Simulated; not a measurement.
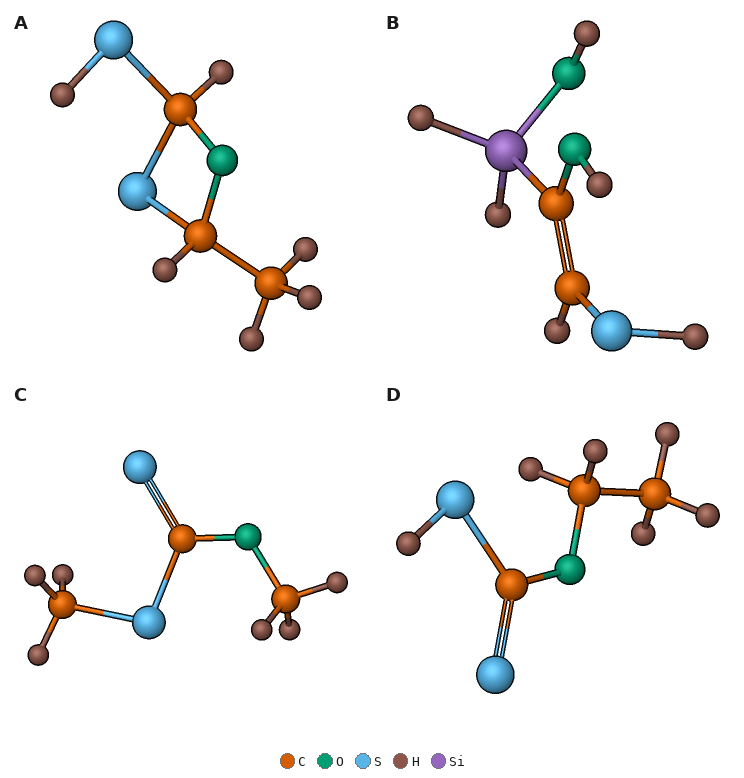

(Drawn from a calculation with the program.)

```xyz
12
charge 0, multiplicity 1
C    -1.1073    1.5123   -0.0220
C    -0.4853    0.2173   -0.4533
O     0.9300    0.1996   -0.2744
C     1.0427   -0.8865    0.6236
S     2.1421   -2.2051    0.1132
S    -0.7517   -1.2245    0.6483
H    -2.1933    1.4637   -0.1296
H    -0.8651    1.7299    1.0190
H    -0.7355    2.3243   -0.6533
H    -0.7415   -0.0203   -1.4905
H     1.4328   -0.5656    1.5939
H     1.4091   -2.6002   -0.9411
```

### Which panel shows the molecule in this file?

A. The file holds C3H6OS2, `C[C@H]1O[C@H](S)S1`.

Cost: 4 timed runs behind this took 2.8 to 82 s of wall time each, on 2 threads of AMD EPYC 7R13, plus one NVIDIA H100 GPU for 2 of the runs. Shared hosts and GPUs; development build.
